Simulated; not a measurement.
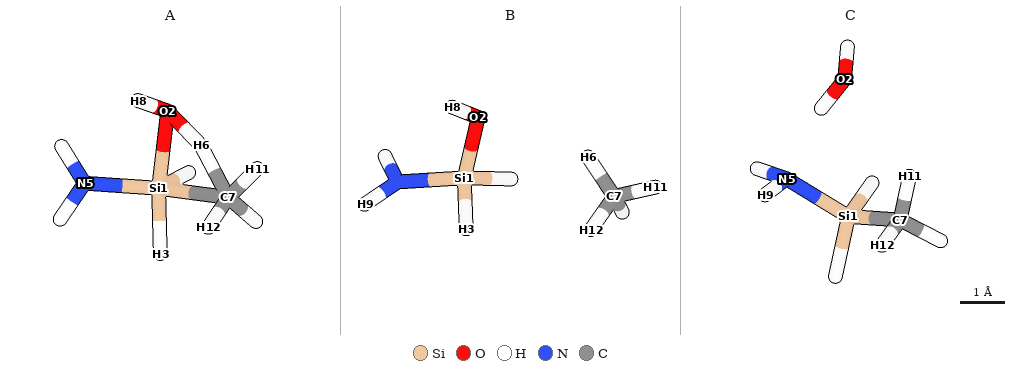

Three geometries of CH9NOSi: a saddle point and the two relaxed ends that it joins, in shuffled order. The picture is a stick view, seen at a tilt. Sticks join atoms that are closer than about 1.2 times the sum of their covalent radii (a little more with hydrogen).

Stationary points at PBE0-D4/def2-TZVP, single-point energies with CCSD(T)/CBS, B97M-V, BLYP-D4, SPW92 (LDA) (def2-TZVPP where no basis is named). The energies are electronic, without zero-point or thermal terms, and both ends are the relaxed geometries reached downhill from the saddle, with any fragments still in contact. CCSD(T)/CBS stands for a frozen-core estimate: MP2 correlation extrapolated from def2-TZVPP and def2-QZVPP, CCSD(T) minus MP2 from the smaller set.

**Identify the saddle point and describe the reaction.**

Frame A is the saddle point. Counted by bonded pieces, B holds CH₄ + SiH₅NO and C holds CH₇NSi + H₂O. From B over the saddle to C, bonds form: C–Si (3.86 → 2.18 → 1.86 Å), H–O (2.81 → 1.23 → 0.96 Å). Bonds break: O–Si (1.65 → 1.90 → 3.62 Å), C–H (1.09 → 1.38 → 4.17 Å). The saddle has one imaginary mode, 1278i cm⁻¹. The end B keeps a soft imaginary mode of 26i cm⁻¹, so it isn't quite a minimum. With CCSD(T)/CBS the barrier is 286.4 kJ/mol from B and 196.6 kJ/mol from C, and C lies 89.7 kJ/mol above B.

| level | barrier from B (kJ/mol) | barrier from C (kJ/mol) | C less B (kJ/mol) |
| --- | --- | --- | --- |
| CCSD(T)/CBS | 286.4 | 196.6 | 89.7 |
| B97M-V | 283.0 | 190.3 | 92.7 |
| BLYP-D4 | 273.9 | 186.0 | 88.0 |
| SPW92 (LDA) | 203.4 | 133.9 | 69.5 |

Against CCSD(T)/CBS, B97M-V comes closest on the barrier from B (−3.3 kJ/mol) and SPW92 (LDA) misses most (−83.0 kJ/mol).

Limits of the set-up: the start holds two separate molecules, 2.8 Å apart at their closest, whose relative position is a soft coordinate.

Run times: 12 of the runs behind this (inputs of 13 atoms) took 1.1 s to 3.3 min of wall time each (median 5.4 s), on 4 threads of Arm Neoverse V1. For example: BLYP-D4/def2-TZVPP (3 runs), 1.9 to 2.8 s each; B97M-V/def2-TZVPP (3 runs), 8 to 10 s each; PBE0-D4/def2-TZVP vibrational analysis (3 runs), 2.1 to 3.3 min each. Launch command: `dft run in.yaml --threads 4 --pin off --events-out ev --progress --plain --max-ram 9574MiB`. Each time covers all that its run computed. The hosts were shared, so the times are rough. The program was a development build.
